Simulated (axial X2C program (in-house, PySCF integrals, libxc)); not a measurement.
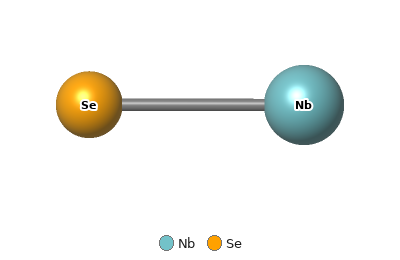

Fig. 1: The molecule at the reference distance of 2.261 Å.

**Relativistic diatomic calculation for NbSe**

System: NbSe, single determinant with M_S = 3/2 and |Λ| = 0.
Method: PBE0, spin-free X2C-1e, Nb dyall-cv3z, Se dyall-cv3z (cores contracted) (axial X2C program (in-house, PySCF integrals, libxc)).

Log:
```
spin-free X2C-1e  PBE0
basis functions 256  fitting functions 1291  grid points 5798
iter        total energy     max residual
   1      -6248.857829710     4.92e-05
   2      -6248.857829720     4.03e-05
   3      -6248.857829732     9.56e-06
   4      -6248.857829733     3.84e-06
converged
one-electron -9303.78393301  Coulomb 2936.70601096  exact exchange -51.15855338  xc functional -156.88098811  nuclear repulsion 326.25963380
```

The points of the curve:

```csv
R (Å),E (hartree),"dipole (D; origin at the first atom, positive when the second is positive)",highest filled (eV),lowest empty (eV)
2.125,−6248.849366,−4.15,−5.44,−2.21
2.193,−6248.856101,−4.46,−5.54,−2.35
2.261,−6248.857830,−4.76,−5.61,−2.48
2.340,−6248.855190,−5.08,−5.68,−2.63
2.419,−6248.849000,−5.36,−5.75,−2.77
```

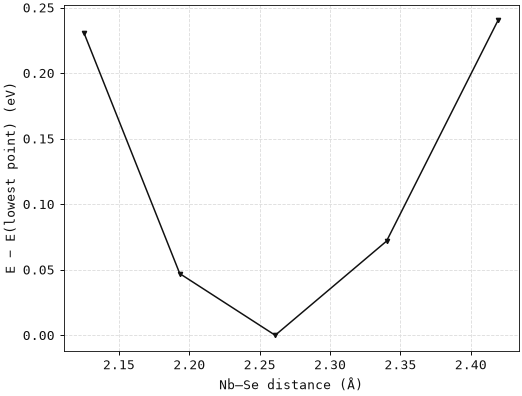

Fig. 2: Energy at 5 bond lengths, for one set of occupations held fixed; the line joins the points. A polynomial of degree 3 through 5 points gives rₑ = 2.255 Å, ωₑ = 377.6 cm⁻¹ and Bₑ = 0.07716 cm⁻¹. The minimum lies 4.58 eV below Nb + Se, each computed as one determinant at the same level.

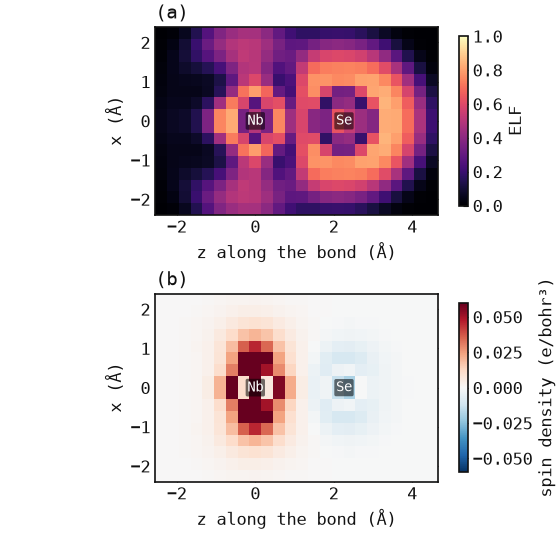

Fig. 3: (a) electron localisation function; (b) spin density, in a plane that holds the axis, at 2.26 Å, on points 0.3 Å apart (one half computed, the other mirrored); the structure near the nuclei is finer than these points.

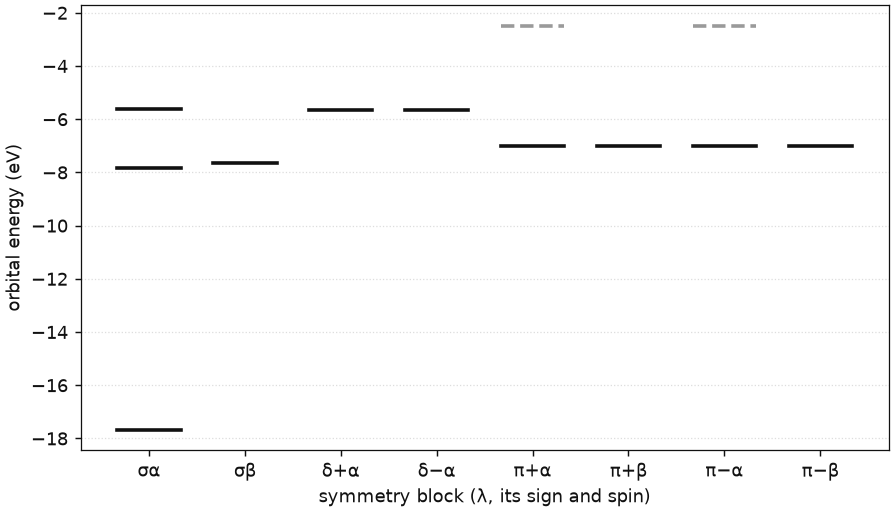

Fig. 4: Orbital energies near the frontier at 2.26 Å, filled (solid) and empty (dashed); a label such as π−α means λ = −1 and α spin. The highest filled orbital (σα; 58 % Nb s, 30 % Nb d) lies at −5.61 eV, the lowest empty one (π+α; 52 % Nb d, 25 % Nb p) at −2.48 eV.

Input:
```
{"zs": [41, 34], "q": 0, "bas": ["dyall-cv3z", "dyall-cv3z"], "levels": ["PBE0", "HF", "PBE"], "cc": true, "r0": 2.32, "thr": -1.0, "nmax": 90, "npts": 10, "nst": 2, "ntry": 6}
```

The line is the task of a batch: nuclear charges, charge, bases, the levels to run, a first guess of the distance and further settings. This report covers PBE0 without spin-orbit coupling. The log is that of the reference distance 2.261 Å, started from orbitals converged before.

The run was one of a batch that the task file lists, launched with:
```bash
python <driver script> task.json out
```

Key numbers:

| quantity | value |
| --- | --- |
| outcome | converged |
| bond length rₑ | 2.255 Å |
| ωₑ | 377.6 cm⁻¹ |
| energy at the minimum | −6248.85784 hartree |
| depth below the fragments | 4.58 eV |
| largest ⟨S²⟩ along the curve | 3.96 |
| hardware | 1 thread of Arm Neoverse V1, 24 GiB of memory available, shared host |
| wall time | 11 s |
| peak memory | 0.8 GiB |

Remarks:

To bear in mind: 5 of the 10 points asked for were kept.
